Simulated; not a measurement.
**CH3F3OSW: density, localisation and related maps**

Input file:

```
basis:
  gaussian:
    orbitals: def2-SVPD
crystal:
  periodic: [false, false, false]
  atoms:
    - {symbol: C, position_ang: [0.457788, -1.785770, 0.308184]}
    - {symbol: F, position_ang: [-1.174005, 0.197041, -1.373789]}
    - {symbol: F, position_ang: [-1.580905, 2.387654, -0.295825]}
    - {symbol: F, position_ang: [0.136595, 1.911415, 1.511040]}
    - {symbol: O, position_ang: [0.568415, -0.396041, 0.326878]}
    - {symbol: S, position_ang: [1.366604, 2.094340, -1.404441]}
    - {symbol: W, position_ang: [-0.128726, 1.222909, -0.199158]}
    - {symbol: H, position_ang: [1.423788, -2.220145, 0.007620]}
    - {symbol: H, position_ang: [0.188979, -2.155887, 1.309537]}
    - {symbol: H, position_ang: [-0.318830, -2.082746, -0.416484]}
hamiltonian:
  xc: pbe0
output: {forces: true, orbitals: {seedname: orbitals}}
```

Command:

```sh
dft run input.yaml --threads 2 --pin off --max-ram 6090MiB --events-out events.jsonl --progress --plain --runs-dir runs
```

Geometry: PBE0-D4/def2-SVP; core potentials replace the inner electrons of W.

All numbers below come from an electronic-structure code, isolated molecule in a Gaussian basis; Kohn-Sham density functional theory, functional PBE0.

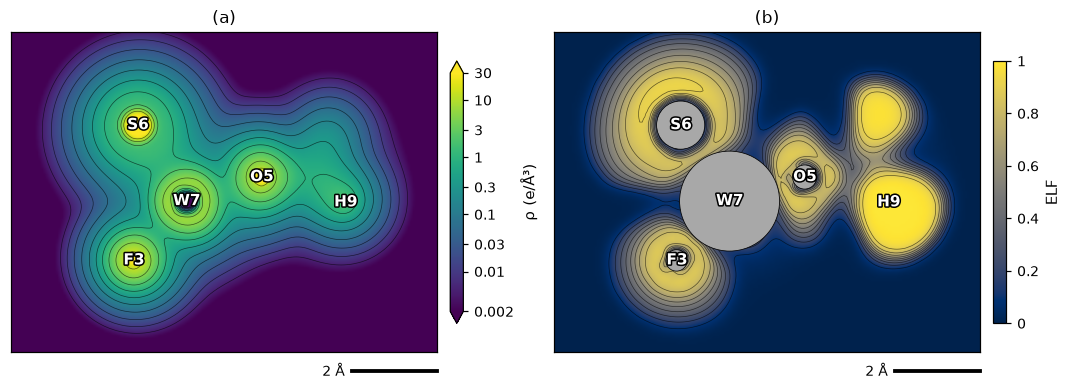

Figure 1. (a) electron density; (b) electron localisation function on the plane of atoms O5, W7 and S6. Grey discs cover the atomic cores in the ELF map.

**Describe what can be read from this map.**

The plane passes through F, O, S, W and H nuclei. W–O (1.84 Å): ρ at the midpoint is about 1.2 e/Å³; the ELF peaks at about 0.80 in the valence shell of O, 0.6 Å from its nucleus, and drops to about 0.25 between the two atoms. W–F (1.86 Å): the density is about 1.1 e/Å³ at the midpoint; the ELF peaks at about 0.80 in the valence shell of F, 0.5 Å from its nucleus, and drops to about 0.25 between the two atoms. W–S (2.11 Å): ρ is about 1.1 e/Å³ halfway; the ELF peaks at about 0.75 in the valence shell of S, 0.8 Å from its nucleus, and is about 0.50 at the midpoint.

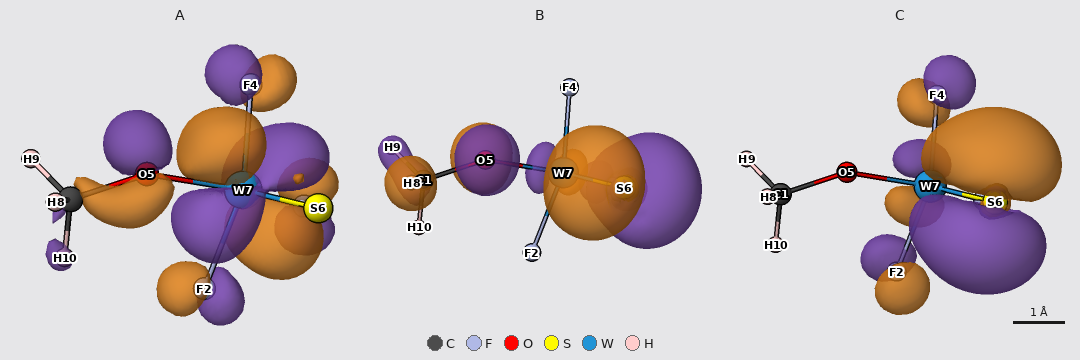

Figure 2. Three frontier orbitals at ±0.1 Å⁻³ᐟ² (orange and purple are the two phases), in no order.

**Which picture is the HOMO−1, the HOMO and the LUMO?**

C is the HOMO−1 (−8.90 eV). By Hirshfeld shares it lies mainly on S6 (about 65 %), W7 (about 20 %), F2 (about 5 %) and F4 (about 5 %). B is the HOMO (−8.50 eV). It lies mainly on S6 (about 60 %), O5 (about 15 %) and W7 (about 10 %). A is the LUMO (−3.27 eV). Its weight (Hirshfeld) is mainly on W7 (about 65 %), O5 (about 10 %), F4 (about 5 %) and F3 (about 5 %).

**What is the HOMO–LUMO gap?**

5.23 eV between the orbital energies.

Cost: the run behind this (10 atoms in its input) took 12 s of wall time on 2 threads of Arm Neoverse V1. The host was shared with other jobs. The program was a development build.
